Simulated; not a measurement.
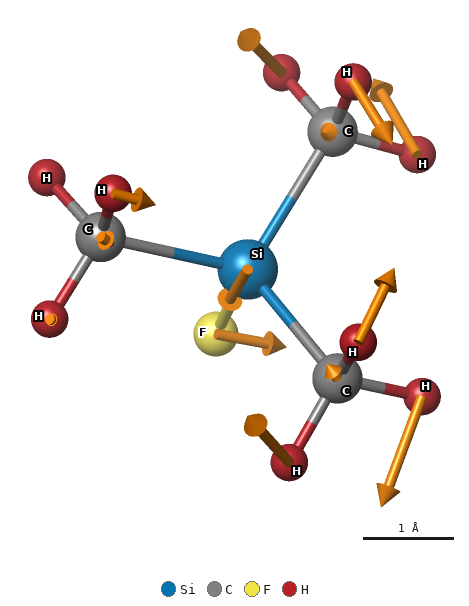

A relaxation of C₃H₉FSi. The starting structure is drawn; orange arrows show the displacements, magnified 30 times. The two geometries are superimposed by the best rigid fit.

A ball-and-stick model, seen from a free direction.

It is one of the separated products of a reaction.

All numbers below come from RKS PBE0-D4/def2-TZVP. (force threshold 0.005 eV/Å; at most 200 steps)

What happened in the run?

Answer. After 5 geometry steps the energy has fallen by 0.018 eV. The largest force component goes from 0.82 to 0.0016 eV/Å. The largest moves after the best rigid fit, 0.045 Å, are those of H atoms. Largest moves by element: H 0.045 Å, Si 0.034 Å, F 0.030 Å, C 0.009 Å. Near-neighbour distances that change, for instance: F–Si 1.640 → 1.613 Å, C–Si 1.853 → 1.861 Å.

Run time: the PBE0-D4/def2-TZVP relaxation behind this (14 atoms in its input) took 14 s on one NVIDIA H100 GPU, with 4 threads of AMD EPYC 7R13. The host and GPU were shared, so the time is rough. The program was a development build.
